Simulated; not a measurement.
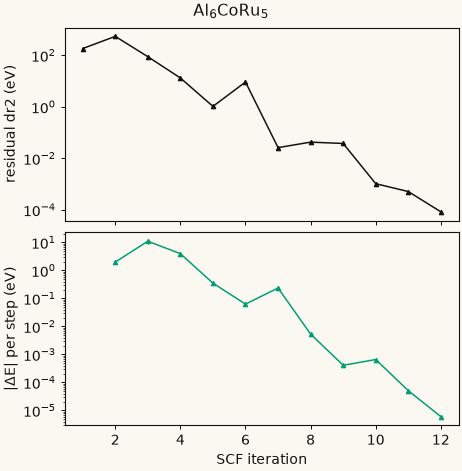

The plot shows the SCF iterations of a calculation: density residual dr2, step-to-step change of the Harris–Foulkes energy.

Al6CoRu5 (12 atoms in the cell), run with an electronic-structure code.

```
crystal:
  lattice:
    - [2.9859007432, 0.0, 0.0]
    - [0.0, 2.9859007432, 0.0]
    - [0.0, 0.0, 17.8510881089]
  atoms:
    - { symbol: Al, position: [0.0, 0.0, 0.9201159065] }
    - { symbol: Al, position: [0.0, 0.0, 0.0798840935] }
    - { symbol: Al, position: [0.0, 0.0, 0.2463783756] }
    - { symbol: Al, position: [0.0, 0.0, 0.4152887973] }
    - { symbol: Al, position: [0.0, 0.0, 0.5847112027] }
    - { symbol: Al, position: [0.0, 0.0, 0.7536216244] }
    - { symbol: Co, position: [0.5, 0.5, 0.0] }
    - { symbol: Ru, position: [0.5, 0.5, 0.1612332867] }
    - { symbol: Ru, position: [0.5, 0.5, 0.3309027299] }
    - { symbol: Ru, position: [0.5, 0.5, 0.5] }
    - { symbol: Ru, position: [0.5, 0.5, 0.6690972701] }
    - { symbol: Ru, position: [0.5, 0.5, 0.8387667133] }
  symmetry: { detect: false }
kpoints:
  mp_grid: { grid: [12, 12, 2] }
hamiltonian:
  xc: pbe
  pseudopotentials: { kind: nc }
scf:
  occupations: { method: gaussian, width: 0.1 }
output:
  forces: true
  eigenvalues: true
  stress: true
relax:
  adjacent_minimum: "off"
  f_tol: 0.01
  max_steps: 80
  cell: { stress_tol: 0.05 }
```

Launched with:
```bash
dft run input.yaml --threads 4 --pin off --max-ram 8192MiB --backend cpu --events-out ev --progress --plain --runs-dir out
```

**How did this run end?**

It did not finish: the time limit cut it off after 12 iterations. The residual is still falling at the last step (down to 8 × 10⁻⁵).

**What is the residual at the start and at the end?**

It starts near 200 and ends near 8 × 10⁻⁵ eV.

Run time: the run behind this (12 atoms in its input) was stopped at its time limit after 4.2 min of wall time on 4 threads of Arm Neoverse V1, with a peak memory of 4.5 GiB. The host was shared with other jobs. The program was a development build.
